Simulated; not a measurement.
# C3H6Se: molecular dynamics (part 1 of 5)

The run: molecular dynamics of C3H6Se. Method and program: RKS BLYP/def2-mTZVP.

It belongs to a series of runs on one base structure; here: dynamics from the highest image of the converged band.

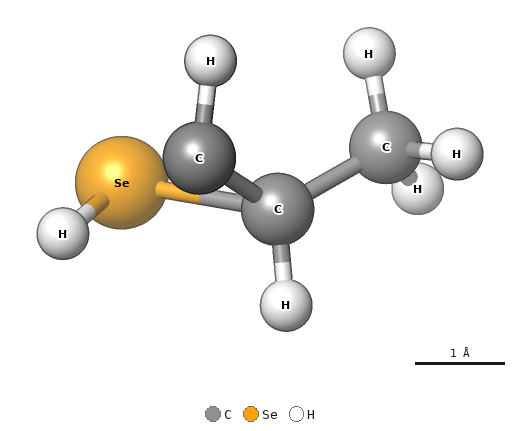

The input geometry (ball-and-stick view, seen at a tilt).

Input file:
```yaml
crystal:
  periodic: [false, false, false]
  atoms:
    - { symbol: C, position_ang: [-0.809306, 1.002164, 0.128229] }
    - { symbol: C, position_ang: [0.32041, 0.099391, -0.352864] }
    - { symbol: C, position_ang: [1.25429, -0.578551, 0.532079] }
    - { symbol: Se, position_ang: [-0.233361, -1.929463, -0.60339] }
    - { symbol: H, position_ang: [-1.564287, 1.178561, -0.64871] }
    - { symbol: H, position_ang: [-1.301192, 0.600552, 1.023502] }
    - { symbol: H, position_ang: [-0.377106, 1.979669, 0.391366] }
    - { symbol: H, position_ang: [0.696101, 0.373119, -1.343113] }
    - { symbol: H, position_ang: [0.820732, -0.636605, 1.550094] }
    - { symbol: H, position_ang: [1.276819, -2.140037, -0.674195] }
basis:
  gaussian: { orbitals: def2-mTZVP }
hamiltonian:
  xc: blyp
md:
  timestep: 0.5
  n_steps: 200
  ensemble: nve
  temperature: 300.0
  initial_velocities: maxwell_boltzmann
  seed: 8063
```

Launch command:
```bash
dft run input.yaml --threads 2 --pin off --max-ram 3072MiB --backend cpu --events-out ev --progress --plain --runs-dir out
```

The program's output:
```
Engine: dft, x86_64-unknown-linux-gnu
Functional definition: BLYP
  parameter beta = 0.0042
  parameter a = 0.04918
  parameter b = 0.132
  parameter c = 0.2533
  parameter d = 0.349
  exchange = b88_x(beta = beta)
  correlation = lyp_c(a = a, b = b, c = c, d = d)
1186 factors; their error is unknown
mean field evaluation 1: about -68527.2128 eV, gradient 1.0e2 eV
mean field evaluation 2: about -68313.2172 eV, gradient 2.4e2 eV
mean field evaluation 4: about -68550.1621 eV, gradient 4.1e1 eV
mean field evaluation 8: about -68554.9981 eV, gradient 2.6e-1 eV
mean field evaluation 16: about -68554.9153 eV, gradient 7.2e-4 eV
mean field -68554.91532145 eV, -2519.3466698728 hartree, gradient 6.0e-5 eV, S^2 0.000000; 0 other end points of the search recorded, 0 dependent functions left out
the calculation of the forces begins
reference -68554.91568188 eV, -2519.3466831182 hartree; 29, 29 occupied and 82, 82 virtual orbitals, 1186 factors
md step     0: t =     0.00 fs  T =   300.0 K  F+E_penalty+E_count = -68554.91532145 eV  E_kin = 0.310224 eV  conserved = -68554.60509746 eV  (31 SCF iters)
these checks for a lower state are left out or cut short: starts, cluster_reference, orbital_swaps, neighbouring_geometries, increment
1186 factors; their error is unknown
mean field -68554.90925553 eV, -2519.3464469541 hartree, gradient 1.1e-5 eV, S^2 0.000000; 0 other end points of the search recorded, 0 dependent functions left out
the calculation of the forces begins
reference -68554.90961578 eV, -2519.3464601931 hartree; 29, 29 occupied and 82, 82 virtual orbitals, 1186 factors
md step     1: t =     0.50 fs  T =   294.2 K  F+E_penalty+E_count = -68554.90925553 eV  E_kin = 0.304234 eV  conserved = -68554.60502106 eV  (34 SCF iters)
[... from here on the SCF iterations and repeated set-up lines of each step are left out, up to the last step ...]
md step     2: t =     1.00 fs  T =   277.9 K  F+E_penalty+E_count = -68554.89207623 eV  E_kin = 0.287334 eV  conserved = -68554.60474250 eV  (34 SCF iters)
md step     3: t =     1.50 fs  T =   255.2 K  F+E_penalty+E_count = -68554.86824380 eV  E_kin = 0.263907 eV  conserved = -68554.60433694 eV  (34 SCF iters)
md step     4: t =     2.00 fs  T =   232.3 K  F+E_penalty+E_count = -68554.84412015 eV  E_kin = 0.240170 eV  conserved = -68554.60394998 eV  (34 SCF iters)
md step     5: t =     2.50 fs  T =   214.7 K  F+E_penalty+E_count = -68554.82571571 eV  E_kin = 0.221978 eV  conserved = -68554.60373805 eV  (34 SCF iters)
md step     6: t =     3.00 fs  T =   205.5 K  F+E_penalty+E_count = -68554.81631869 eV  E_kin = 0.212537 eV  conserved = -68554.60378191 eV  (33 SCF iters)
md step     7: t =     3.50 fs  T =   204.3 K  F+E_penalty+E_count = -68554.81527682 eV  E_kin = 0.211238 eV  conserved = -68554.60403863 eV  (34 SCF iters)
md step     8: t =     4.00 fs  T =   207.2 K  F+E_penalty+E_count = -68554.81862504 eV  E_kin = 0.214251 eV  conserved = -68554.60437441 eV  (34 SCF iters)
md step     9: t =     4.50 fs  T =   209.3 K  F+E_penalty+E_count = -68554.82109129 eV  E_kin = 0.216444 eV  conserved = -68554.60464738 eV  (34 SCF iters)
md step    10: t =     5.00 fs  T =   206.5 K  F+E_penalty+E_count = -68554.81827904 eV  E_kin = 0.213507 eV  conserved = -68554.60477215 eV  (34 SCF iters)
md step    11: t =     5.50 fs  T =   196.6 K  F+E_penalty+E_count = -68554.80804480 eV  E_kin = 0.203311 eV  conserved = -68554.60473364 eV  (34 SCF iters)
md step    12: t =     6.00 fs  T =   180.1 K  F+E_penalty+E_count = -68554.79081390 eV  E_kin = 0.186249 eV  conserved = -68554.60456464 eV  (34 SCF iters)
md step    13: t =     6.50 fs  T =   159.4 K  F+E_penalty+E_count = -68554.76912055 eV  E_kin = 0.164801 eV  conserved = -68554.60431964 eV  (33 SCF iters)
md step    14: t =     7.00 fs  T =   138.0 K  F+E_penalty+E_count = -68554.74676139 eV  E_kin = 0.142702 eV  conserved = -68554.60405929 eV  (34 SCF iters)
md step    15: t =     7.50 fs  T =   119.9 K  F+E_penalty+E_count = -68554.72781901 eV  E_kin = 0.123976 eV  conserved = -68554.60384315 eV  (34 SCF iters)
md step    16: t =     8.00 fs  T =   108.3 K  F+E_penalty+E_count = -68554.71569440 eV  E_kin = 0.111972 eV  conserved = -68554.60372273 eV  (34 SCF iters)
md step    17: t =     8.50 fs  T =   105.0 K  F+E_penalty+E_count = -68554.71228058 eV  E_kin = 0.108550 eV  conserved = -68554.60373020 eV  (34 SCF iters)
md step    18: t =     9.00 fs  T =   109.8 K  F+E_penalty+E_count = -68554.71745468 eV  E_kin = 0.113587 eV  conserved = -68554.60386805 eV  (55 SCF iters)
md step    19: t =     9.50 fs  T =   120.8 K  F+E_penalty+E_count = -68554.72904615 eV  E_kin = 0.124940 eV  conserved = -68554.60410612 eV  (34 SCF iters)
md step    20: t =    10.00 fs  T =   134.4 K  F+E_penalty+E_count = -68554.74332603 eV  E_kin = 0.138938 eV  conserved = -68554.60438774 eV  (34 SCF iters)
md step    21: t =    10.50 fs  T =   146.3 K  F+E_penalty+E_count = -68554.75592050 eV  E_kin = 0.151280 eV  conserved = -68554.60464086 eV  (34 SCF iters)
md step    22: t =    11.00 fs  T =   153.0 K  F+E_penalty+E_count = -68554.76296630 eV  E_kin = 0.158175 eV  conserved = -68554.60479081 eV  (34 SCF iters)
md step    23: t =    11.50 fs  T =   152.3 K  F+E_penalty+E_count = -68554.76229169 eV  E_kin = 0.157515 eV  conserved = -68554.60477635 eV  (34 SCF iters)
md step    24: t =    12.00 fs  T =   144.8 K  F+E_penalty+E_count = -68554.75434497 eV  E_kin = 0.149770 eV  conserved = -68554.60457515 eV  (34 SCF iters)
md step    25: t =    12.50 fs  T =   133.7 K  F+E_penalty+E_count = -68554.74247153 eV  E_kin = 0.138238 eV  conserved = -68554.60423395 eV  (34 SCF iters)
md step    26: t =    13.00 fs  T =   124.0 K  F+E_penalty+E_count = -68554.73211184 eV  E_kin = 0.128234 eV  conserved = -68554.60387749 eV  (34 SCF iters)
md step    27: t =    13.50 fs  T =   121.0 K  F+E_penalty+E_count = -68554.72883968 eV  E_kin = 0.125172 eV  conserved = -68554.60366720 eV  (34 SCF iters)
md step    28: t =    14.00 fs  T =   127.8 K  F+E_penalty+E_count = -68554.73590997 eV  E_kin = 0.132197 eV  conserved = -68554.60371304 eV  (34 SCF iters)
md step    29: t =    14.50 fs  T =   143.7 K  F+E_penalty+E_count = -68554.75261698 eV  E_kin = 0.148616 eV  conserved = -68554.60400130 eV  (34 SCF iters)
md step    30: t =    15.00 fs  T =   164.5 K  F+E_penalty+E_count = -68554.77450260 eV  E_kin = 0.170100 eV  conserved = -68554.60440257 eV  (34 SCF iters)
md step    31: t =    15.50 fs  T =   184.3 K  F+E_penalty+E_count = -68554.79530020 eV  E_kin = 0.190547 eV  conserved = -68554.60475306 eV  (34 SCF iters)
md step    32: t =    16.00 fs  T =   197.8 K  F+E_penalty+E_count = -68554.80943936 eV  E_kin = 0.204501 eV  conserved = -68554.60493820 eV  (34 SCF iters)
md step    33: t =    16.50 fs  T =   202.1 K  F+E_penalty+E_count = -68554.81386112 eV  E_kin = 0.208936 eV  conserved = -68554.60492477 eV  (34 SCF iters)
md step    34: t =    17.00 fs  T =   197.1 K  F+E_penalty+E_count = -68554.80861297 eV  E_kin = 0.203868 eV  conserved = -68554.60474467 eV  (34 SCF iters)
md step    35: t =    17.50 fs  T =   185.6 K  F+E_penalty+E_count = -68554.79641446 eV  E_kin = 0.191951 eV  conserved = -68554.60446314 eV  (34 SCF iters)
md step    36: t =    18.00 fs  T =   171.6 K  F+E_penalty+E_count = -68554.78165096 eV  E_kin = 0.177495 eV  conserved = -68554.60415568 eV  (34 SCF iters)
md step    37: t =    18.50 fs  T =   159.8 K  F+E_penalty+E_count = -68554.76916561 eV  E_kin = 0.165270 eV  conserved = -68554.60389531 eV  (34 SCF iters)
md step    38: t =    19.00 fs  T =   154.1 K  F+E_penalty+E_count = -68554.76307758 eV  E_kin = 0.159335 eV  conserved = -68554.60374268 eV  (33 SCF iters)
md step    39: t =    19.50 fs  T =   156.7 K  F+E_penalty+E_count = -68554.76580450 eV  E_kin = 0.162070 eV  conserved = -68554.60373457 eV  (34 SCF iters)
md step    40: t =    20.00 fs  T =   167.9 K  F+E_penalty+E_count = -68554.77747578 eV  E_kin = 0.173601 eV  conserved = -68554.60387433 eV  (34 SCF iters)
md step    41: t =    20.50 fs  T =   185.4 K  F+E_penalty+E_count = -68554.79588423 eV  E_kin = 0.191754 eV  conserved = -68554.60412986 eV  (34 SCF iters)
md step    42: t =    21.00 fs  T =   205.6 K  F+E_penalty+E_count = -68554.81700503 eV  E_kin = 0.212564 eV  conserved = -68554.60444071 eV  (34 SCF iters)
md step    43: t =    21.50 fs  T =   223.6 K  F+E_penalty+E_count = -68554.83597161 eV  E_kin = 0.231242 eV  conserved = -68554.60472946 eV  (34 SCF iters)
md step    44: t =    22.00 fs  T =   235.4 K  F+E_penalty+E_count = -68554.84831848 eV  E_kin = 0.243403 eV  conserved = -68554.60491527 eV  (34 SCF iters)
md step    45: t =    22.50 fs  T =   238.2 K  F+E_penalty+E_count = -68554.85126596 eV  E_kin = 0.246336 eV  conserved = -68554.60493002 eV  (34 SCF iters)
md step    46: t =    23.00 fs  T =   232.1 K  F+E_penalty+E_count = -68554.84476351 eV  E_kin = 0.240019 eV  conserved = -68554.60474404 eV  (34 SCF iters)
md step    47: t =    23.50 fs  T =   220.0 K  F+E_penalty+E_count = -68554.83188825 eV  E_kin = 0.227492 eV  conserved = -68554.60439659 eV  (34 SCF iters)
md step    48: t =    24.00 fs  T =   207.1 K  F+E_penalty+E_count = -68554.81816425 eV  E_kin = 0.214158 eV  conserved = -68554.60400657 eV  (34 SCF iters)
md step    49: t =    24.50 fs  T =   199.2 K  F+E_penalty+E_count = -68554.80969314 eV  E_kin = 0.205959 eV  conserved = -68554.60373450 eV  (34 SCF iters)
md step    50: t =    25.00 fs  T =   200.2 K  F+E_penalty+E_count = -68554.81070954 eV  E_kin = 0.207011 eV  conserved = -68554.60369825 eV  (34 SCF iters)
md step    51: t =    25.50 fs  T =   210.7 K  F+E_penalty+E_count = -68554.82180953 eV  E_kin = 0.217909 eV  conserved = -68554.60390030 eV  (55 SCF iters)
md step    52: t =    26.00 fs  T =   227.9 K  F+E_penalty+E_count = -68554.83990576 eV  E_kin = 0.235677 eV  conserved = -68554.60422892 eV  (34 SCF iters)
md step    53: t =    26.50 fs  T =   246.9 K  F+E_penalty+E_count = -68554.85989084 eV  E_kin = 0.255358 eV  conserved = -68554.60453240 eV  (34 SCF iters)
md step    54: t =    27.00 fs  T =   263.3 K  F+E_penalty+E_count = -68554.87694347 eV  E_kin = 0.272243 eV  conserved = -68554.60470026 eV  (34 SCF iters)
md step    55: t =    27.50 fs  T =   274.2 K  F+E_penalty+E_count = -68554.88827262 eV  E_kin = 0.283576 eV  conserved = -68554.60469707 eV  (34 SCF iters)
md step    56: t =    28.00 fs  T =   279.7 K  F+E_penalty+E_count = -68554.89374372 eV  E_kin = 0.289194 eV  conserved = -68554.60454958 eV  (33 SCF iters)
md step    57: t =    28.50 fs  T =   281.6 K  F+E_penalty+E_count = -68554.89552552 eV  E_kin = 0.291208 eV  conserved = -68554.60431752 eV  (33 SCF iters)
md step    58: t =    29.00 fs  T =   283.4 K  F+E_penalty+E_count = -68554.89717882 eV  E_kin = 0.293108 eV  conserved = -68554.60407033 eV  (34 SCF iters)
md step    59: t =    29.50 fs  T =   288.8 K  F+E_penalty+E_count = -68554.90255332 eV  E_kin = 0.298680 eV  conserved = -68554.60387347 eV  (34 SCF iters)
md step    60: t =    30.00 fs  T =   300.7 K  F+E_penalty+E_count = -68554.91473202 eV  E_kin = 0.310954 eV  conserved = -68554.60377782 eV  (34 SCF iters)
md step    61: t =    30.50 fs  T =   320.5 K  F+E_penalty+E_count = -68554.93520821 eV  E_kin = 0.331398 eV  conserved = -68554.60380992 eV  (34 SCF iters)
md step    62: t =    31.00 fs  T =   347.6 K  F+E_penalty+E_count = -68554.96345914 eV  E_kin = 0.359494 eV  conserved = -68554.60396491 eV  (34 SCF iters)
md step    63: t =    31.50 fs  T =   379.9 K  F+E_penalty+E_count = -68554.99701770 eV  E_kin = 0.392809 eV  conserved = -68554.60420907 eV  (34 SCF iters)
md step    64: t =    32.00 fs  T =   413.4 K  F+E_penalty+E_count = -68555.03201148 eV  E_kin = 0.427523 eV  conserved = -68554.60448885 eV  (34 SCF iters)
md step    65: t =    32.50 fs  T =   444.1 K  F+E_penalty+E_count = -68555.06402822 eV  E_kin = 0.459286 eV  conserved = -68554.60474183 eV  (33 SCF iters)
md step    66: t =    33.00 fs  T =   468.3 K  F+E_penalty+E_count = -68555.08913243 eV  E_kin = 0.484228 eV  conserved = -68554.60490472 eV  (34 SCF iters)
md step    67: t =    33.50 fs  T =   483.5 K  F+E_penalty+E_count = -68555.10488285 eV  E_kin = 0.499960 eV  conserved = -68554.60492319 eV  (34 SCF iters)
md step    68: t =    34.00 fs  T =   489.7 K  F+E_penalty+E_count = -68555.11117577 eV  E_kin = 0.506406 eV  conserved = -68554.60476970 eV  (34 SCF iters)
md step    69: t =    34.50 fs  T =   489.5 K  F+E_penalty+E_count = -68555.11062000 eV  E_kin = 0.506149 eV  conserved = -68554.60447102 eV  (34 SCF iters)
md step    70: t =    35.00 fs  T =   487.3 K  F+E_penalty+E_count = -68555.10804344 eV  E_kin = 0.503918 eV  conserved = -68554.60412568 eV  (34 SCF iters)
md step    71: t =    35.50 fs  T =   488.4 K  F+E_penalty+E_count = -68555.10891718 eV  E_kin = 0.505036 eV  conserved = -68554.60388086 eV  (34 SCF iters)
md step    72: t =    36.00 fs  T =   496.3 K  F+E_penalty+E_count = -68555.11709963 eV  E_kin = 0.513241 eV  conserved = -68554.60385849 eV  (34 SCF iters)
md step    73: t =    36.50 fs  T =   511.5 K  F+E_penalty+E_count = -68555.13300382 eV  E_kin = 0.528927 eV  conserved = -68554.60407716 eV  (34 SCF iters)
md step    74: t =    37.00 fs  T =   530.8 K  F+E_penalty+E_count = -68555.15332378 eV  E_kin = 0.548888 eV  conserved = -68554.60443590 eV  (34 SCF iters)
md step    75: t =    37.50 fs  T =   549.1 K  F+E_penalty+E_count = -68555.17254705 eV  E_kin = 0.567770 eV  conserved = -68554.60477720 eV  (34 SCF iters)
md step    76: t =    38.00 fs  T =   561.2 K  F+E_penalty+E_count = -68555.18534486 eV  E_kin = 0.580372 eV  conserved = -68554.60497322 eV  (34 SCF iters)
md step    77: t =    38.50 fs  T =   564.4 K  F+E_penalty+E_count = -68555.18856811 eV  E_kin = 0.583595 eV  conserved = -68554.60497277 eV  (34 SCF iters)
md step    78: t =    39.00 fs  T =   558.3 K  F+E_penalty+E_count = -68555.18210914 eV  E_kin = 0.577312 eV  conserved = -68554.60479677 eV  (34 SCF iters)
md step    79: t =    39.50 fs  T =   545.5 K  F+E_penalty+E_count = -68555.16864267 eV  E_kin = 0.564134 eV  conserved = -68554.60450908 eV  (34 SCF iters)
md step    80: t =    40.00 fs  T =   530.4 K  F+E_penalty+E_count = -68555.15265733 eV  E_kin = 0.548468 eV  conserved = -68554.60418898 eV  (34 SCF iters)
md step    81: t =    40.50 fs  T =   517.6 K  F+E_penalty+E_count = -68555.13920402 eV  E_kin = 0.535291 eV  conserved = -68554.60391310 eV  (35 SCF iters)
md step    82: t =    41.00 fs  T =   511.5 K  F+E_penalty+E_count = -68555.13266795 eV  E_kin = 0.528926 eV  conserved = -68554.60374211 eV  (34 SCF iters)
md step    83: t =    41.50 fs  T =   514.5 K  F+E_penalty+E_count = -68555.13579275 eV  E_kin = 0.532083 eV  conserved = -68554.60370935 eV  (34 SCF iters)
md step    84: t =    42.00 fs  T =   527.4 K  F+E_penalty+E_count = -68555.14913997 eV  E_kin = 0.545325 eV  conserved = -68554.60381505 eV  (55 SCF iters)
md step    85: t =    42.50 fs  T =   548.4 K  F+E_penalty+E_count = -68555.17108086 eV  E_kin = 0.567053 eV  conserved = -68554.60402827 eV  (34 SCF iters)
md step    86: t =    43.00 fs  T =   574.4 K  F+E_penalty+E_count = -68555.19828788 eV  E_kin = 0.593991 eV  conserved = -68554.60429651 eV  (34 SCF iters)
md step    87: t =    43.50 fs  T =   601.5 K  F+E_penalty+E_count = -68555.22658213 eV  E_kin = 0.622026 eV  conserved = -68554.60455599 eV  (33 SCF iters)
md step    88: t =    44.00 fs  T =   625.9 K  F+E_penalty+E_count = -68555.25196745 eV  E_kin = 0.647227 eV  conserved = -68554.60474016 eV  (34 SCF iters)
md step    89: t =    44.50 fs  T =   644.9 K  F+E_penalty+E_count = -68555.27169945 eV  E_kin = 0.666910 eV  conserved = -68554.60478947 eV  (34 SCF iters)
md step    90: t =    45.00 fs  T =   658.1 K  F+E_penalty+E_count = -68555.28520727 eV  E_kin = 0.680536 eV  conserved = -68554.60467087 eV  (34 SCF iters)
md step    91: t =    45.50 fs  T =   667.4 K  F+E_penalty+E_count = -68555.29455386 eV  E_kin = 0.690147 eV  conserved = -68554.60440648 eV  (34 SCF iters)
md step    92: t =    46.00 fs  T =   676.9 K  F+E_penalty+E_count = -68555.30401895 eV  E_kin = 0.699928 eV  conserved = -68554.60409145 eV  (35 SCF iters)
md step    93: t =    46.50 fs  T =   691.2 K  F+E_penalty+E_count = -68555.31858495 eV  E_kin = 0.714715 eV  conserved = -68554.60386979 eV  (35 SCF iters)
md step    94: t =    47.00 fs  T =   713.6 K  F+E_penalty+E_count = -68555.34173315 eV  E_kin = 0.737872 eV  conserved = -68554.60386153 eV  (34 SCF iters)
md step    95: t =    47.50 fs  T =   744.2 K  F+E_penalty+E_count = -68555.37364642 eV  E_kin = 0.769561 eV  conserved = -68554.60408538 eV  (34 SCF iters)
md step    96: t =    48.00 fs  T =   779.9 K  F+E_penalty+E_count = -68555.41093773 eV  E_kin = 0.806495 eV  conserved = -68554.60444298 eV  (34 SCF iters)
md step    97: t =    48.50 fs  T =   815.5 K  F+E_penalty+E_count = -68555.44812077 eV  E_kin = 0.843339 eV  conserved = -68554.60478158 eV  (34 SCF iters)
md step    98: t =    49.00 fs  T =   846.1 K  F+E_penalty+E_count = -68555.47992706 eV  E_kin = 0.874949 eV  conserved = -68554.60497789 eV  (34 SCF iters)
md step    99: t =    49.50 fs  T =   868.6 K  F+E_penalty+E_count = -68555.50322895 eV  E_kin = 0.898245 eV  conserved = -68554.60498408 eV  (34 SCF iters)
md step   100: t =    50.00 fs  T =   882.9 K  F+E_penalty+E_count = -68555.51784536 eV  E_kin = 0.913022 eV  conserved = -68554.60482353 eV  (34 SCF iters)
md step   101: t =    50.50 fs  T =   891.3 K  F+E_penalty+E_count = -68555.52623847 eV  E_kin = 0.921676 eV  conserved = -68554.60456295 eV  (34 SCF iters)
md step   102: t =    51.00 fs  T =   897.6 K  F+E_penalty+E_count = -68555.53249956 eV  E_kin = 0.928215 eV  conserved = -68554.60428408 eV  (33 SCF iters)
md step   103: t =    51.50 fs  T =   906.1 K  F+E_penalty+E_count = -68555.54105779 eV  E_kin = 0.936993 eV  conserved = -68554.60406439 eV  (34 SCF iters)
md step   104: t =    52.00 fs  T =   920.1 K  F+E_penalty+E_count = -68555.55544542 eV  E_kin = 0.951485 eV  conserved = -68554.60396089 eV  (34 SCF iters)
md step   105: t =    52.50 fs  T =   941.3 K  F+E_penalty+E_count = -68555.57738162 eV  E_kin = 0.973383 eV  conserved = -68554.60399864 eV  (34 SCF iters)
md step   106: t =    53.00 fs  T =   969.2 K  F+E_penalty+E_count = -68555.60636122 eV  E_kin = 1.002194 eV  conserved = -68554.60416724 eV  (34 SCF iters)
md step   107: t =    53.50 fs  T =  1001.3 K  F+E_penalty+E_count = -68555.63981062 eV  E_kin = 1.035384 eV  conserved = -68554.60442644 eV  (34 SCF iters)
md step   108: t =    54.00 fs  T =  1033.8 K  F+E_penalty+E_count = -68555.67372220 eV  E_kin = 1.069003 eV  conserved = -68554.60471895 eV  (34 SCF iters)
md step   109: t =    54.50 fs  T =  1062.4 K  F+E_penalty+E_count = -68555.70357704 eV  E_kin = 1.098596 eV  conserved = -68554.60498151 eV  (34 SCF iters)
md step   110: t =    55.00 fs  T =  1083.3 K  F+E_penalty+E_count = -68555.72537238 eV  E_kin = 1.120220 eV  conserved = -68554.60515201 eV  (34 SCF iters)
md step   111: t =    55.50 fs  T =  1094.2 K  F+E_penalty+E_count = -68555.73662035 eV  E_kin = 1.131443 eV  conserved = -68554.60517713 eV  (34 SCF iters)
md step   112: t =    56.00 fs  T =  1094.8 K  F+E_penalty+E_count = -68555.73717369 eV  E_kin = 1.132145 eV  conserved = -68554.60502858 eV  (34 SCF iters)
```

Timing: the BLYP/def2-mTZVP dynamics run behind this (10 atoms in its input) took 3.4 min on 2 threads of Intel Xeon Platinum 8581C (Emerald Rapids), with a peak memory of 0.23 GiB. The host was shared, so the time is rough. The program was a development build.
